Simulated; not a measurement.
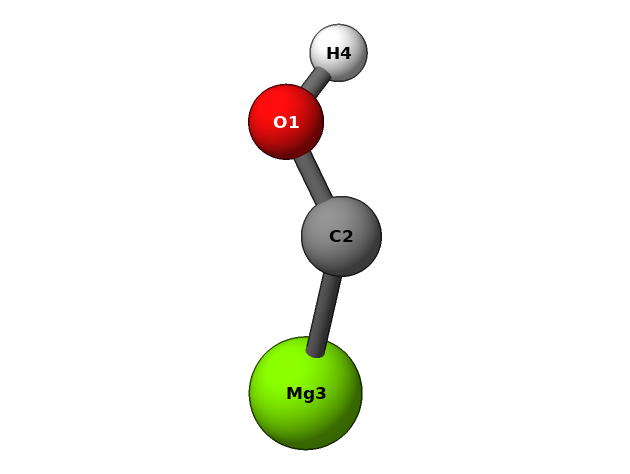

The questions are on Mulliken charges. State: neutral, doublet. The geometry was computed by an optimisation with PBE0-D4/def2-TZVP. No frequency run is at hand to confirm it as a minimum. Method: UKS PBE0-D4/def2-TZVP.

Which atom carries the highest charge (most positive or least negative)?

H4 (0.34 e).

And the lowest?

O1 (−0.30 e).

List the Mulliken charges.

| atom | value (e) |
| --- | --- |
| O1 | −0.30 |
| C2 | −0.27 |
| Mg3 | 0.23 |
| H4 | 0.34 |

The determinant isn't a pure spin state (⟨S²⟩ up to 1.27).

Mulliken values depend strongly on the basis set and can even reverse the polarity of a bond.

Cost: the PBE0-D4/def2-TZVP run behind this (4 atoms in its input) took 16 s of wall time on 2 threads of Arm Neoverse V2. The host was shared, and the program was a development build.
